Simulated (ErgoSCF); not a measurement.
# HF/def2-SVP run of C4H6O (SMILES C1=CCOC1)

What is the vertical ionisation energy of C4H6O at HF/def2-SVP? 

Program for the calculation: ErgoSCF 3.8.

6 further runs of the same task are left out: 2 that didn't finish, 4 set aside as unsound or not needed.

## 1. The structure to begin with

C4H6O has 11 atoms, charge 0, and is taken as a singlet. SMILES: `C1=CCOC1`. Geometry: relaxed at PBE0-D4/def2-TZVP. This is one conformer, not always the lowest.

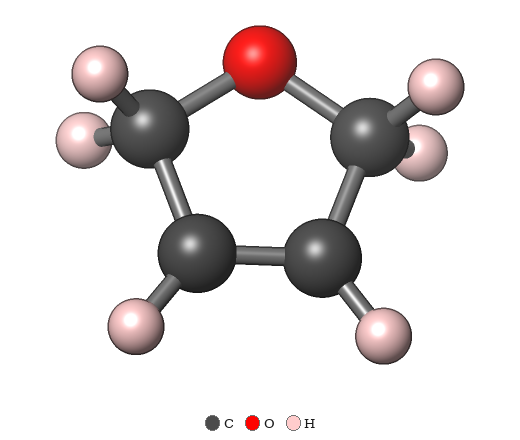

Viewed from a chosen angle; carbon dark grey, oxygen red, hydrogen pink.

## 2. A single-point energy at HF/def2-SVP

Contents of mol.xyz:

```xyz
11

C     -0.692190     0.810220    -0.313300
C     -0.773390     0.087710     0.792420
C      0.350430    -0.893240     0.834580
O      1.088760    -0.662530    -0.352970
C      0.493210     0.377260    -1.109790
H     -1.364890     1.599520    -0.622030
H     -1.525560     0.169840     1.565930
H     -0.004480    -1.933580     0.858000
H      0.998480    -0.749030     1.710800
H      1.216560     1.191520    -1.259010
H      0.213070     0.002290    -2.104640
```

Contents of ergo.in:

```
set_nthreads(1)
molecule "mol.xyz"
basis = "def2-SVP"
scf.max_number_of_iterations = 120
scf.use_diagonalization = 1
scf.output_mulliken_pop = 1
tmpdir = "."
run "HF"
```

The basis set def2-SVP is read from a file made from the Basis Set Exchange's data (not shown).

Run with:

```bash
ergo < ergo.in
```

What it wrote:

```text
INMA ERGO version 3.8
INMA  basis := def2-SVP
INMA Basis really set to def2-SVP
INMA  max_number_of_iterations := 120
INMA  use_diagonalization := 1
INMA  output_mulliken_pop := 1
INMA running HF
INMA Running HF
INSC SCF_general constructor, number of basis functions: 100
INSC Min internuclear distance:      2.04477 a.u.  =      1.08205 Angstrom
INSC Max internuclear distance:      7.68618 a.u.  =      4.06735 Angstrom
INSC Euclidean norm of overlap matrix =          6.25580124927  (acc 1.49e-08)
INSC Euclidean norm of invCholFactor after truncation =         31.71487212422
INSC Beginning of SCF cycle 1
INSC nuclearEnergy, energy_2el, energy = 175.059418, 208.689488, -76.777649
INSC Energy   1 =        -76.77764938058
INSC maxabs FDS-SDF is     5.28
INDE E_HOMO =         -1.12714445758
INDE E_LUMO =         -1.11646585055
INSC Beginning of SCF cycle 2
INSC nuclearEnergy, energy_2el, energy = 175.059418, 315.295767, -212.079784
INSC Energy   2 =       -212.07978397364
INSC maxabs FDS-SDF is     1.23
INSC using DIIS to get combined Fock matrix, number of iters used for DIIS:  2
INDE E_HOMO =          0.22551271488
INDE E_LUMO =          0.30944427372
INSC Beginning of SCF cycle 3
INSC nuclearEnergy, energy_2el, energy = 175.059418, 219.772080, -199.547131
INSC Energy   3 =       -199.54713097623  ( diff     12.532652997413834 )
INSC maxabs FDS-SDF is     1.12
INSC restarting DIIS because energy did not improve.
INSC mixing best Fock matrix so far with next one, stepLength =   0.400000
INDE E_HOMO =         -0.35760691605
INDE E_LUMO =         -0.27904822766
INSC Beginning of SCF cycle 4
INSC nuclearEnergy, energy_2el, energy = 175.059418, 276.937355, -226.390211
INSC Energy   4 =       -226.39021050812  ( diff    -14.310426534474800 )
INSC maxabs FDS-SDF is    0.789
INSC mixing best Fock matrix so far with next one, stepLength =   0.400000
INSC increased steplength by factor 1.1, stepLength =   0.440000
INDE E_HOMO =         -0.21465268332
INDE E_LUMO =          0.10476236108
INSC Beginning of SCF cycle 5
INSC nuclearEnergy, energy_2el, energy = 175.059418, 261.642662, -229.241673
INSC Energy   5 =       -229.24167305376  ( diff     -2.851462545637958 )
INSC maxabs FDS-SDF is    0.237
INSC mixing best Fock matrix so far with next one, stepLength =   0.440000
INSC increased steplength by factor 1.1, stepLength =   0.484000
INDE E_HOMO =         -0.21726472129
INDE E_LUMO =          0.18279581223
INSC Beginning of SCF cycle 6
INSC nuclearEnergy, energy_2el, energy = 175.059418, 256.084279, -229.549468
INSC Energy   6 =       -229.54946815262  ( diff     -0.307795098867189 )
INSC maxabs FDS-SDF is   0.0878
INSC mixing best Fock matrix so far with next one, stepLength =   0.484000
INSC increased steplength by factor 1.1, stepLength =   0.532400
INDE E_HOMO =         -0.26420991604
INDE E_LUMO =          0.18820926756
INSC Beginning of SCF cycle 7
INSC nuclearEnergy, energy_2el, energy = 175.059418, 254.397229, -229.598765
INSC Energy   7 =       -229.59876513661  ( diff     -0.049296983988711 )
INSC maxabs FDS-SDF is   0.0399
INSC mixing best Fock matrix so far with next one, stepLength =   0.532400
INSC increased steplength by factor 1.1, stepLength =   0.585640
INDE E_HOMO =         -0.30548423172
INDE E_LUMO =          0.18467002043
INSC Beginning of SCF cycle 8
INSC nuclearEnergy, energy_2el, energy = 175.059418, 253.911288, -229.610343
INSC Energy   8 =       -229.61034289890  ( diff     -0.011577762283707 )
INSC maxabs FDS-SDF is    0.019
INSC using DIIS to get combined Fock matrix, number of iters used for DIIS:  1
INDE E_HOMO =         -0.35048387297
INDE E_LUMO =          0.16771061626
INSC Beginning of SCF cycle 9
INSC nuclearEnergy, energy_2el, energy = 175.059418, 253.683469, -229.614729
INSC Energy   9 =       -229.61472912418  ( diff     -0.004386225282190 )
INSC maxabs FDS-SDF is  0.00371
INSC using DIIS to get combined Fock matrix, number of iters used for DIIS:  2
INDE E_HOMO =         -0.35498409039
INDE E_LUMO =          0.16447060534
INSC Beginning of SCF cycle 10
INSC nuclearEnergy, energy_2el, energy = 175.059418, 253.765414, -229.615055
INSC Energy  10 =       -229.61505548029  ( diff     -0.000326356106939 )
INSC maxabs FDS-SDF is  0.00107
INSC using DIIS to get combined Fock matrix, number of iters used for DIIS:  3
INDE E_HOMO =         -0.35282424772
INDE E_LUMO =          0.16699005937
INSC Beginning of SCF cycle 11
INSC nuclearEnergy, energy_2el, energy = 175.059418, 253.724014, -229.615074
INSC Energy  11 =       -229.61507359339  ( diff     -0.000018113105625 )
INSC maxabs FDS-SDF is 0.000398
INSC using DIIS to get combined Fock matrix, number of iters used for DIIS:  4
INDE E_HOMO =         -0.35340861182
INDE E_LUMO =          0.16648309977
INSC Beginning of SCF cycle 12
INSC nuclearEnergy, energy_2el, energy = 175.059418, 253.736551, -229.615075
INSC Energy  12 =       -229.61507497844  ( diff     -0.000001385051632 )
INSC maxabs FDS-SDF is 0.000105
INSC using DIIS to get combined Fock matrix, number of iters used for DIIS:  5
INDE E_HOMO =         -0.35338396934
INDE E_LUMO =          0.16649583860
INSC Beginning of SCF cycle 13
INSC nuclearEnergy, energy_2el, energy = 175.059418, 253.734367, -229.615075
INSC Energy  13 =       -229.61507511050  ( diff     -0.000000132059540 )
INSC maxabs FDS-SDF is 5.17e-05
INSC using DIIS to get combined Fock matrix, number of iters used for DIIS:  6
INDE E_HOMO =         -0.35338076890
INDE E_LUMO =          0.16650270848
INSC Beginning of SCF cycle 14
INSC nuclearEnergy, energy_2el, energy = 175.059418, 253.734729, -229.615075
INSC Energy  14 =       -229.61507511848  ( diff     -0.000000007982067 )
INSC maxabs FDS-SDF is 1.71e-05
INSC using DIIS to get combined Fock matrix, number of iters used for DIIS:  7
INDE E_HOMO =         -0.35338437868
INDE E_LUMO =          0.16649534592
INSC Beginning of SCF cycle 15
INSC nuclearEnergy, energy_2el, energy = 175.059418, 253.734756, -229.615075
INSC Energy  15 =       -229.61507511980  ( diff     -0.000000001315811 )
INSC maxabs FDS-SDF is 2.39e-06
INSC using DIIS to get combined Fock matrix, number of iters used for DIIS:  8
INDE E_HOMO =         -0.35338356969
INDE E_LUMO =          0.16649559316
INSC Beginning of SCF cycle 16
INSC nuclearEnergy, energy_2el, energy = 175.059418, 253.734761, -229.615075
INSC Energy  16 =       -229.61507511986  ( diff     -0.000000000062187 )
INSC maxabs FDS-SDF is 2.81e-07
INSC using DIIS to get combined Fock matrix, number of iters used for DIIS:  9
INDE E_HOMO =         -0.35338349758
INDE E_LUMO =          0.16649573234
INSC Beginning of SCF cycle 17
INSC nuclearEnergy, energy_2el, energy = 175.059418, 253.734763, -229.615075
INSC Energy  17 =       -229.61507511986  ( diff     -0.000000000000966 )
INSC maxabs FDS-SDF is  7.6e-08
RESC CONVERGED after  17 iterations.
RESC FINAL ENERGY:       -229.61507511986
TISC Main SCF loop took     64.15 usr cpu s       0.07 sys cpu s      64.48 wall s
INSC SCF: dipole_moment_x [atomic units] =      -0.62953429
INSC SCF: dipole_moment_y [atomic units] =       0.38217499
INSC SCF: dipole_moment_z [atomic units] =       0.20349992
INSC Sum of Mulliken charges (electrons):      38.0000000
INSC Mulliken charge of atom 0 =      -0.1733860
INSC Mulliken charge of atom 1 =      -0.1733817
INSC Mulliken charge of atom 2 =       0.3647746
INSC Mulliken charge of atom 3 =      -0.6123259
INSC Mulliken charge of atom 4 =       0.3647777
INSC Mulliken charge of atom 5 =       0.0539820
INSC Mulliken charge of atom 6 =       0.0539808
INSC Mulliken charge of atom 7 =       0.0303399
INSC Mulliken charge of atom 8 =       0.0304502
INSC Mulliken charge of atom 9 =       0.0304490
INSC Mulliken charge of atom 10 =       0.0303394
INSC Sum of Mulliken atomic charges:      -0.0000000
```

Wall time 65 s (1 thread of Intel Xeon 6975P-C (Granite Rapids), shared host); peak memory 0.43 GiB.

## 3. The doublet cation at the same level

Contents of ergo.in:

```
set_nthreads(1)
molecule_inline
C  -1.30804953 1.53109390 -0.59205119
C  -1.46149529 0.16574788 1.49745678
C  0.66221673 -1.68797896 1.57712763
O  2.05745822 -1.25200025 -0.66701663
C  0.93203182 0.71291808 -2.09719916
H  -2.57926829 3.02265473 -1.17546634
H  -2.88289059 0.32095109 2.95917883
H  -0.00846597 -3.65393664 1.62138501
H  1.88685374 -1.41546156 3.23294345
H  2.29896521 2.25164647 -2.37918409
H  0.40264395 0.00432747 -3.97719319
EOF
scf.max_number_of_iterations = 120
tmpdir = "."
scf.use_diagonalization = 1
scf.output_mulliken_pop = 1
basis = "def2-SVP"
spin_polarization = 1
charge = 1
run "HF"
```

The basis set def2-SVP is read from a file made from the Basis Set Exchange's data (not shown).

Run with:

```bash
ergo ergo.in
```

What it wrote:

```text
[...]
INSC SCF_general constructor, number of basis functions: 100
[...]
INSC Energy   1 =        -75.50359020034
[...]
INDE E_LUMO =         -0.26861710189
[...]
INSC Energy  26 =       -229.30251067040  ( diff     -0.000000000003809 )
[...]
RESC CONVERGED after  26 iterations.
RESC FINAL ENERGY:       -229.30251067040
RESC FINAL <S2> =          0.75617883667
[...]
INSC SCF: dipole_moment_x [atomic units] =      -1.32660817
INSC SCF: dipole_moment_y [atomic units] =       0.80896301
INSC SCF: dipole_moment_z [atomic units] =       0.43119647
[...]
```

Run time: 2.4 min. Hardware: 1 thread of Intel Xeon 6975P-C (Granite Rapids), shared host; peak memory 0.43 GiB.

## 4. Summary of results

Level: HF/def2-SVP.

```
                                          quantity          value
                       singlet C4H6O: total energy  -229.61508 Eh
                      singlet C4H6O: dipole moment         1.94 D
                      doublet cation: total energy  -229.30251 Eh
                              doublet cation: ⟨S²⟩          0.756
vertical ionisation energy (to the doublet cation)       8.505 eV
```

In words: Removing an electron at fixed nuclei costs 8.51 eV (821 kJ/mol). Mulliken charges (doublet cation) run from -0.56 on O4 to +0.29 on C5.
